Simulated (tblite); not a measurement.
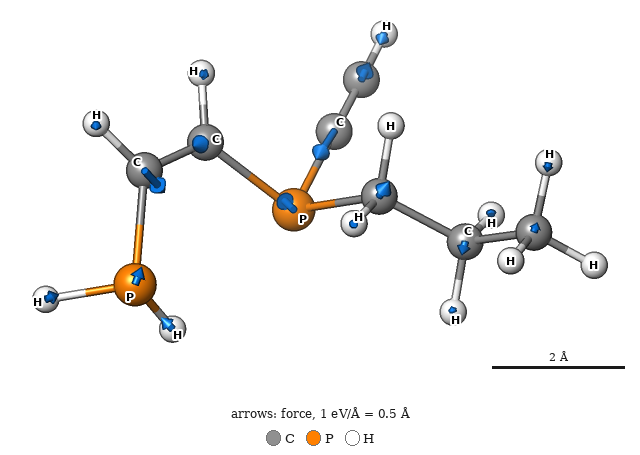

Starting geometry of C₇H₁₂P₂ with the computed forces as blue arrows. A ball-and-stick model, seen from a free direction.

All numbers below come from GFN2-xTB geometry optimisation, gas phase in tblite. 

Question: Is this structure relaxed? If not, where do the atoms go?

Answer: It isn't relaxed: the largest force vector, on a C atom, is 1.80 eV/Å. The final displacements have little in common with the starting forces (cosine between the two patterns 0.16). The atom that moves furthest after the best rigid fit is an H atom (0.58 Å). By element the largest moves are H 0.58 Å, P 0.46 Å, C 0.16 Å. Among the contacts that change: P–P 3.495 → 3.313 Å, C–P 1.838 → 1.767 Å, C–P 1.854 → 1.812 Å, C–P 1.844 → 1.869 Å. Bond angles that change, for instance: C–C–H 115.8° → 121.1°, C–C–P 178.7° → 174.5°, H–P–H 97.3° → 93.4°. Over 109 geometry steps the energy falls by 23.8 kJ/mol.

Timing: the GFN2-xTB geometry optimisation behind this (21 atoms in its input) took 1.1 s on one thread of Arm Neoverse V1, with a peak memory of 0.18 GiB. The host was shared with other jobs.
